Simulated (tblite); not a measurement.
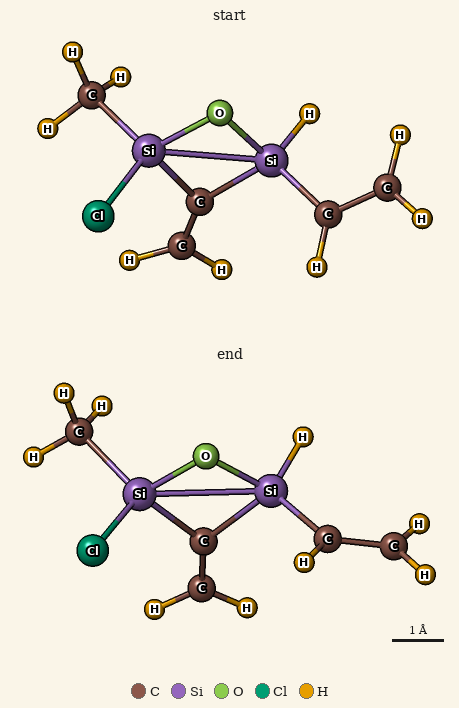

The structure of C$_{5}$H$_{9}$ClOSi$_{2}$ before (top) and after (bottom) a relaxation, at one scale.

Style: ball-and-stick. Shown at a tilt.

Computed with tblite 0.8.0, GFN2-xTB geometry optimisation, gas phase. 

Question: Summarise the run.

Answer: After 126 geometry steps the energy has fallen by 72.2 kJ/mol. The atom that moves furthest after the best rigid fit is an H atom (1.36 Å). By element the largest moves are H 1.36 Å, C 0.49 Å, O 0.30 Å, Si 0.26 Å, Cl 0.15 Å. Near-neighbour distances that change, for instance: Si–Si 2.462 → 2.598 Å, C–Si 1.809 → 1.909 Å, Cl–Si 2.067 → 2.010 Å, C–Si 1.817 → 1.871 Å. Among the angles between lasting bonds that change: C–Si–C 107.3° → 120.2°, Si–O–Si 92.2° → 102.4°, O–Si–Cl 116.9° → 108.8°. Among other motions, torsion angles change about C–Si by about 60°.

The GFN2-xTB geometry optimisation behind this (18 atoms in its input) took 1.2 s (wall time) on one thread of Arm Neoverse V2, with a peak memory of 0.18 GiB. The host was shared with other jobs, which can slow a run.
